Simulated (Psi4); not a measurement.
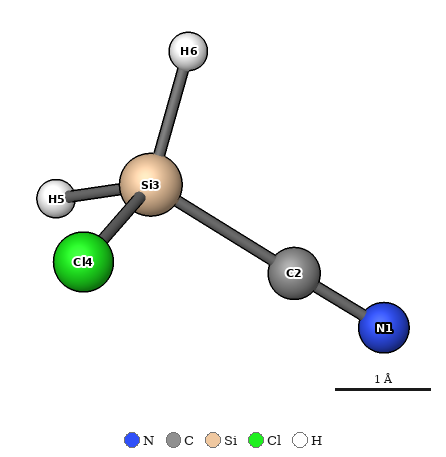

Figure 1. The structure as given in the input (ball-and-stick view, seen at a tilt; atoms are numbered from 1 in the order of the input). Bond lengths as drawn: Cl–Si 2.03 Å, C–N 1.15 Å, C–Si 1.85 Å and H–Si 1.47 Å.

## Geometry relaxation, with input and output: CH₂ClNSi (part 1 of 2)

- system: CH₂ClNSi, SMILES N#C[SiH2]Cl
- method: M06-2X/6-311G**, RKS (Psi4 1.11)

The geometry comes from this level: PBE0-D4/def2-TZVP.

### Input file (run.py)
```python
import numpy as np
from ase.calculators.psi4 import Psi4
from ase.io import read
from ase.optimize import BFGSLineSearch

a = read('ch2clnsi.xyz')
calc = Psi4(atoms=a, method='m06-2x', basis='6-311G**', memory='1600MB', num_threads=1, charge=0, multiplicity=1, label='psi4-calc')
a.calc = calc

opt = BFGSLineSearch(a)
done = opt.run(fmax=0.02, steps=40)
print('converged:', done)
for s, p in zip(a.symbols, a.positions):
    print(f'{s:2s} {p[0]:12.6f} {p[1]:12.6f} {p[2]:12.6f}')
```

### File ch2clnsi.xyz
```
6
CH2ClNSi
N      0.718400    -2.181700     0.871400
C      0.411500    -1.147500     0.468400
Si    -0.052400     0.521300    -0.167200
Cl    -1.890800     0.388400    -1.028300
H      0.951900     0.912500    -1.173900
H     -0.096700     1.443000     0.983200
```

Launch command:
```bash
python run.py
```

### Output
```
gradient() will perform analytic gradient computation.

   => Loading Basis Set <=

    Name: 6-311G**
    Role: ORBITAL
    Keyword: BASIS

         ---------------------------------------------------------
                                   SCF
                              RKS Reference
                        1 Threads,   1525 MiB Core
         ---------------------------------------------------------

  ==> Geometry <==

    Molecular point group: c1
    Full point group: C1

    Geometry (in Angstrom), charge = 0, multiplicity = 1:

       Center              X                  Y                   Z               Mass
    ------------   -----------------  -----------------  -----------------  -----------------
         N            1.284529775271    -2.037224618419     1.124880738271    14.003074004430
         C            0.982330194473    -1.002197660547     0.723870266427    12.000000000000
         SI           0.523004495071     0.674247456749     0.088562907974    27.976926534650
         CL          -1.326817149271     0.543920728891    -0.778606045576    34.968852682000
         H            1.511154385144     1.059693834178    -0.923490330886     1.007825032230
         H            0.463282835182     1.589698206731     1.232086271390     1.007825032230

  Running in c1 symmetry.

  Rotational constants: A =      0.38615  B =      0.08007  C =      0.06795 [cm^-1]
  Rotational constants: A =  11576.37740  B =   2400.58481  C =   2036.94181 [MHz]
  Nuclear repulsion =  175.355542758802756

  Charge       = 0
  Multiplicity = 1
  Electrons    = 46
  Nalpha       = 23
  Nbeta        = 23

  ==> Algorithm <==

  SCF Algorithm Type is DF.
  DIIS enabled.
  MOM disabled.
  Fractional occupation disabled.
  Guess Type is SAD.
  Energy threshold   = 1.00e-08
  Density threshold  = 1.00e-08
  Integral threshold = 1.00e-12

  ==> Primary Basis <==

  Basis Set: 6-311G**
    Blend: 6-311G**
    Number of shells: 48
    Number of basis functions: 100
    Number of Cartesian functions: 104
    Spherical Harmonics?: true
    Max angular momentum: 2

  ==> DFT Potential <==

   => LibXC <=

    Version 7.1.2

   => Composite Functional: M06-2X <=

    Deriv               =              1
    GGA                 =           TRUE
    Meta                =           TRUE

    Exchange Hybrid     =           TRUE
    MP2 Hybrid          =          FALSE

   => Exchange Functionals <=

    1.0000   XC_HYB_MGGA_X_M06_2X

   => Exact (HF) Exchange <=

    0.5400               HF

   => Correlation Functionals <=

    1.0000   XC_MGGA_C_M06_2X

   => LibXC Density Thresholds  <==

    XC_MGGA_C_M06_2X:  1.00E-12
    XC_HYB_MGGA_X_M06_2X:  1.00E-15

   => Molecular Quadrature <=

    Radial Scheme          =       TREUTLER
    Pruning Scheme         =           NONE
    Nuclear Scheme         =       TREUTLER

    Blocking Scheme        =         OCTREE
    BS radius alpha        =              1
    Pruning alpha          =              1
    Radial Points          =             75
    Spherical Points       =            302
    Total Points           =         129933
    Total Blocks           =           1039
    Max Points             =            256
    Max Functions          =             93
    Weights Tolerance      =       1.00E-15

   => Loading Basis Set <=

    Name: (6-311G** AUX)
    Role: JKFIT
    Keyword: DF_BASIS_SCF

  ==> Integral Setup <==

  DFHelper Memory: AOs need 0.036 GiB; user supplied 0.478 GiB.
  SCF_SUBTYPE=INCORE selected. In-core MEM_DF algorithm will be used.
  Using in-core AOs.

  ==> MemDFJK: Density-Fitted J/K Matrices <==

    J tasked:                   Yes
    K tasked:                   Yes
    wK tasked:                   No
    Memory [MiB]:               489
    Algorithm:                 Core
    Schwarz Cutoff:           1E-12
    Mask sparsity (%):       7.0000
    Fitting Condition:        1E-10

   => Auxiliary Basis Set <=

  Basis Set: (6-311G** AUX)
    Blend: CC-PVTZ-JKFIT
    Number of shells: 144
    Number of basis functions: 460
    Number of Cartesian functions: 552
    Spherical Harmonics?: true
    Max angular momentum: 4

  Cached 100.0% of DFT collocation blocks in 0.639 [GiB].

  Minimum eigenvalue in the overlap matrix is 3.5660925942E-03.
  Reciprocal condition number of the overlap matrix is 7.4148250541E-04.
    Using symmetric orthogonalization.

  ==> Pre-Iterations <==

  SCF Guess: Superposition of Atomic Densities via on-the-fly atomic UHF (no occupation information).

   -------------------------
    Irrep   Nso     Nmo
   -------------------------
     A        100     100
   -------------------------
    Total     100     100
   -------------------------

  ==> Iterations <==

                           Total Energy        Delta E     RMS |[F,P]|

   @DF-RKS iter SAD:  -843.09700003767773   -8.43097e+02   0.00000e+00
   @DF-RKS iter   1:  -843.66721526905826   -5.70215e-01   4.67956e-03 DIIS/ADIIS
   @DF-RKS iter   2:  -843.64639831423813    2.08170e-02   4.90321e-03 DIIS/ADIIS
   @DF-RKS iter   3:  -843.73800374548807   -9.16054e-02   1.77171e-03 DIIS/ADIIS
   @DF-RKS iter   4:  -843.75129187231823   -1.32881e-02   2.09069e-04 DIIS/ADIIS
   @DF-RKS iter   5:  -843.75149271755913   -2.00845e-04   4.77464e-05 DIIS
   @DF-RKS iter   6:  -843.75150345022269   -1.07327e-05   1.18111e-05 DIIS
   @DF-RKS iter   7:  -843.75150408646459   -6.36242e-07   2.99742e-06 DIIS
   @DF-RKS iter   8:  -843.75150413393021   -4.74656e-08   6.15217e-07 DIIS
   @DF-RKS iter   9:  -843.75150413596111   -2.03090e-09   1.60756e-07 DIIS
   @DF-RKS iter  10:  -843.75150413609174   -1.30626e-10   2.54892e-08 DIIS
   @DF-RKS iter  11:  -843.75150413609663   -4.88853e-12   4.56568e-09 DIIS
  Energy and wave function converged.

  ==> Post-Iterations <==

   Electrons on quadrature grid:
      Ntotal   =   46.0000161197 ; deviation = 1.612e-05

    Orbital Energies [Eh]
    ---------------------

    Doubly Occupied:

       1A   -102.692908     2A    -67.085890     3A    -14.776898
       4A    -10.576699     5A     -9.835834     6A     -7.559523
       7A     -7.554844     8A     -7.554716     9A     -5.633238
      10A     -3.946114    11A     -3.944642    12A     -3.943012
      13A     -1.034347    14A     -0.955377    15A     -0.698429
      16A     -0.551833    17A     -0.492143    18A     -0.489556
      19A     -0.459756    20A     -0.431263    21A     -0.429965
      22A     -0.411589    23A     -0.403106

    Virtual:

      24A     -0.018277    25A      0.013508    26A      0.038435
      27A      0.066642    28A      0.092467    29A      0.131559
      30A      0.156331    31A      0.164542    32A      0.174415
      33A      0.235146    34A      0.297875    35A      0.330361
      36A      0.332767    37A      0.365855    38A      0.368158
      39A      0.465230    40A      0.484066    41A      0.496794
      42A      0.593576    43A      0.596251    44A      0.619806
      45A      0.633384    46A      0.722347    47A      0.777201
      48A      0.780192    49A      0.785511    50A      0.822492
      51A      0.857508    52A      0.915642    53A      0.930806
      54A      0.949477    55A      0.962378    56A      1.105946
      57A      1.125648    58A      1.143534    59A      1.225581
      60A      1.282309    61A      1.297341    62A      1.313667
      63A      1.332397    64A      1.340828    65A      1.437674
      66A      1.482411    67A      1.608623    68A      1.612300
      69A      1.625973    70A      1.888793    71A      2.073973
      72A      2.112746    73A      2.116571    74A      2.165215
      75A      2.170744    76A      2.324891    77A      2.367066
      78A      2.534943    79A      2.547340    80A      2.595238
      81A      2.667119    82A      2.840648    83A      2.858203
      84A      2.959638    85A      3.131664    86A      3.901643
      87A      3.901704    88A      4.473193    89A      5.625272
      90A      9.737363    91A     11.413696    92A     11.490035
      93A     11.515002    94A     24.018971    95A     25.589216
      96A     25.590295    97A     25.957342    98A     35.837201
      99A    141.195535   100A    215.808395

    Final Occupation by Irrep:
              A
    DOCC [    23 ]
    NA   [    23 ]
    NB   [    23 ]

  @DF-RKS Final Energy:  -843.75150413609663

   => Energetics <=

    Nuclear Repulsion Energy =            175.3555427588027555
    One-Electron Energy =               -1511.2848279807735707
    Two-Electron Energy =                 521.7327081568616904
    DFT Exchange-Correlation Energy =     -29.5549270709875636
    Empirical Dispersion Energy =           0.0000000000000000
    VV10 Nonlocal Energy =                  0.0000000000000000
    Total Energy =                       -843.7515041360966279

Computation Completed

Properties will be evaluated at   0.000000,   0.000000,   0.000000 [a0]

Properties computed using the SCF density matrix

 Multipole Moments:

 ------------------------------------------------------------------------------------
     Multipole            Electronic (a.u.)      Nuclear  (a.u.)        Total (a.u.)
 ------------------------------------------------------------------------------------

 L = 1.  Multiply by 2.5417464519 to convert [e a0] to [Debye]
 Dipole X            :         -2.8335509            3.0732582            0.2397073
 Dipole Y            :         -0.8059455            2.0064177            1.2004722
 Dipole Z            :         -1.1790790            1.0007246           -0.1783544
 Magnitude           :                                                    1.2370948

 ------------------------------------------------------------------------------------

	total time  =         11 seconds =       0.18 minutes

         ------------------------------------------------------------
                                   SCF GRAD
         ------------------------------------------------------------

  ==> Geometry <==

    Molecular point group: c1
    Full point group: C1

    Geometry (in Angstrom), charge = 0, multiplicity = 1:

       Center              X                  Y                   Z               Mass
    ------------   -----------------  -----------------  -----------------  -----------------
         N            1.284529775271    -2.037224618419     1.124880738271    14.003074004430
         C            0.982330194473    -1.002197660547     0.723870266427    12.000000000000
         SI           0.523004495071     0.674247456749     0.088562907974    27.976926534650
         CL          -1.326817149271     0.543920728891    -0.778606045576    34.968852682000
         H            1.511154385144     1.059693834178    -0.923490330886     1.007825032230
         H            0.463282835182     1.589698206731     1.232086271390     1.007825032230

  Nuclear repulsion =  175.355542758802756

  ==> Basis Set <==

  Basis Set: 6-311G**
    Blend: 6-311G**
    Number of shells: 48
    Number of basis functions: 100
    Number of Cartesian functions: 104
    Spherical Harmonics?: true
    Max angular momentum: 2

  ==> DFJKGrad: Density-Fitted SCF Gradients <==

    Gradient:                    1
    J tasked:                  Yes
    K tasked:                  Yes
    wK tasked:                  No
    Integrals threads:           1
    Memory [MiB]:             1144
    Schwarz Cutoff:          1E-12
    Fitting Condition:       1E-10

   => Auxiliary Basis Set <=

  Basis Set: (6-311G** AUX)
    Blend: CC-PVTZ-JKFIT
    Number of shells: 144
    Number of basis functions: 460
    Number of Cartesian functions: 552
    Spherical Harmonics?: true
    Max angular momentum: 4

  ==> DFT Potential <==

   => LibXC <=

    Version 7.1.2

   => Composite Functional: M06-2X <=

    Deriv               =              1
    GGA                 =           TRUE
    Meta                =           TRUE

    Exchange Hybrid     =           TRUE
    MP2 Hybrid          =          FALSE

   => Exchange Functionals <=

    1.0000   XC_HYB_MGGA_X_M06_2X

   => Exact (HF) Exchange <=

    0.5400               HF

   => Correlation Functionals <=

    1.0000   XC_MGGA_C_M06_2X

   => LibXC Density Thresholds  <==

    XC_MGGA_C_M06_2X:  1.00E-12
    XC_HYB_MGGA_X_M06_2X:  1.00E-15

   => Molecular Quadrature <=

    Radial Scheme          =       TREUTLER
    Pruning Scheme         =           NONE
    Nuclear Scheme         =       TREUTLER

    Blocking Scheme        =         OCTREE
    BS radius alpha        =              1
    Pruning alpha          =              1
    Radial Points          =             75
    Spherical Points       =            302
    Total Points           =         129933
    Total Blocks           =           1039
    Max Points             =            256
    Max Functions          =             93
    Weights Tolerance      =       1.00E-15

  -Total Gradient:
     Atom            X                  Y                   Z
    ------   -----------------  -----------------  -----------------
       1       -0.000071787038     0.000101170240    -0.000063968206
       2        0.000009105826    -0.000228374137     0.000064011582
       3        0.000071246972     0.000210361968    -0.000015605256
       4        0.000002674738    -0.000184050255     0.000046370716
       5       -0.000076413985     0.000017626384     0.000089357009
       6        0.000020754575    -0.000027451234    -0.000114900175

	total time  =          2 seconds =       0.03 minutes
```

### Standard output
```
Step[ FC]     Time          Energy          fmax
BFGSLineSearch:    0[  0] 00:36:13   -22959.644235       0.4448
BFGSLineSearch:    1[  2] 00:36:57   -22959.646199       0.3839
BFGSLineSearch:    2[  4] 00:37:40   -22959.647558       0.0369
BFGSLineSearch:    3[  7] 00:38:44   -22959.647884       0.0260
BFGSLineSearch:    4[ 20] 00:43:12   -22959.647888       0.0122
converged: True
N      0.718655    -2.185617     0.872552
C      0.416456    -1.150590     0.471542
Si    -0.042870     0.525855    -0.163765
Cl    -1.892692     0.395529    -1.030934
H      0.945280     0.911302    -1.175819
H     -0.102592     1.441306     0.979758
```

Time and hardware: the Psi4 run behind this (6 atoms in its input) took 7.2 min of wall time on one thread of AMD EPYC 7R43 (Zen 3). The host was shared with other jobs.
